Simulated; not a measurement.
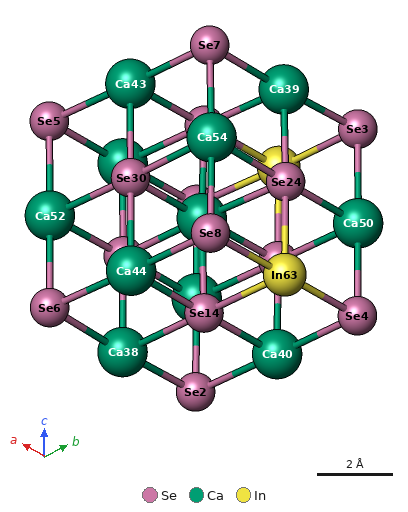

Starting structure of a defect cell of composition Se32Ca30In2. A ball-and-stick model of the atoms within 5.8 Å of the atom that moves most (axes of the cell of the calculation), seen from a free direction.

The calculation used an electronic-structure code, DFT, PBEsol, PAW, plane waves.

Settings: plane-wave cutoff 420 eV; k-point mesh 1 × 1 × 1; mesh shifted by (0.25, 0.25, 0.25); no spin polarisation; atoms relaxed in a fixed cell; force threshold 0.03 eV/Å; at most 80 steps.

```xyz
64
Lattice="11.7371 0.0000 0.0000 0.0000 11.7371 0.0000 0.0000 0.0000 11.7371" Properties=species:S:1:pos:R:3 pbc="T T T"
Se    2.9598    0.0197    0.0013
Se    2.9580   11.7246    5.8624
Se    2.9432    5.8700   11.7341
Se    2.9813    5.8902    5.8436
Se    8.8082   11.7273    0.0123
Se    8.8136    0.0076    5.8828
Se    8.8222    5.8300    0.0178
Se    8.8184    5.8587    5.8445
Se   11.7358    2.9229   11.7336
Se    0.0402    2.9588    5.8548
Se    0.0215    8.8027   11.7341
Se    0.0081    8.7974    5.8454
Se    5.8623    2.9453    0.0010
Se    5.8478    2.9205    5.8554
Se    5.8439    8.8001   11.6911
Se    5.8607    8.7936    5.8844
Se   11.6943   11.7343    2.9191
Se   11.7214    0.0246    8.7876
Se   11.6954    5.8934    2.9577
Se   11.7207    5.8869    8.8223
Se    5.8872   11.7362    2.9562
Se    5.8717    0.0068    8.8231
Se    5.8723    5.8645    2.9498
Se    5.8317    5.8704    8.7903
Se    2.9418    2.9075    2.9177
Se    2.9263    2.9517    8.7887
Se    2.9260    8.7709    2.9279
Se    2.9168    8.7805    8.8303
Se    8.7984    2.9309    2.9688
Se    8.8003    2.9349    8.7790
Se    8.7867    8.7991    2.9261
Se    8.7750    8.7924    8.8035
Ca    0.0109    0.0048    0.0182
Ca    0.0186   11.7219    5.8740
Ca    0.0004    5.8702   11.7342
Ca   11.6994    5.8561    5.8730
Ca    5.8858   11.7359   11.7281
Ca    5.8442   11.6952    5.8333
Ca    5.8616    5.8314   11.6905
Ca    2.9570    2.9503    5.8437
Ca    2.9294    8.7915    0.0098
Ca    2.9483    8.7851    5.8951
Ca    8.7979    2.9265   11.7366
Ca    8.7856    2.9437    5.8604
Ca    8.8099    8.7863   11.7201
Ca    8.8224    8.7784    5.8574
Ca    2.9155    0.0023    2.9358
Ca    2.9260    0.0002    8.8112
Ca    2.9304    5.8403    2.9064
Ca    2.9364    5.8750    8.7746
Ca    8.8212   11.7203    2.9093
Ca    8.7904   11.7317    8.7905
Ca    8.8160    5.8679    2.9702
Ca    8.8108    5.8906    8.8394
Ca   11.7255    2.9565    2.9189
Ca    0.0042    2.9158    8.8282
Ca    0.0042    8.7916    2.9393
Ca   11.7301    8.7952    8.7770
Ca    5.8758    2.9759    2.9298
Ca    5.9276    2.9117    8.8013
Ca    5.8687    8.8208    2.9270
Ca    5.8910    8.7998    8.7765
In    5.8867    5.8914    5.8336
In    2.8869    2.9473   11.7369
```

Q: Where does the relaxation end?

A: Over 3 geometry steps the energy falls by 0.172 eV per cell of the calculation. Largest force component: 0.31 eV/Å at the start, 0.025 eV/Å at the end. The largest moves, 0.062 Å, are those of Se19 and Ca60. Ca60 goes along [−3 1 0]. By element the largest moves are Ca 0.062 Å, Se 0.062 Å, In 0.048 Å. The cell stays as it was. Some distances before and after: Se26–Ca60 3.002 → 2.925 Å, Se30–Ca60 2.873 → 2.935 Å, Se8–Ca54 2.995 → 2.935 Å, Se22–Ca38 2.990 → 2.935 Å. Among the angles between lasting bonds that change: Se13–Ca60–Se14 177.1° → 179.8°, Se24–Ca60–Se26 87.4° → 89.4°. The run took 11 s on 1 × NVIDIA GB300 Max-Q with 8 threads of Arm Neoverse-V2, peak memory 2.2 GiB.

The end point in the same view:

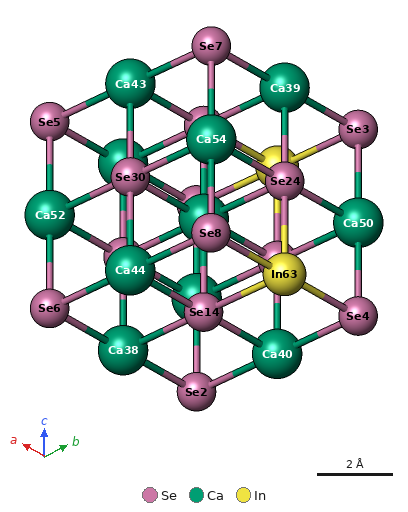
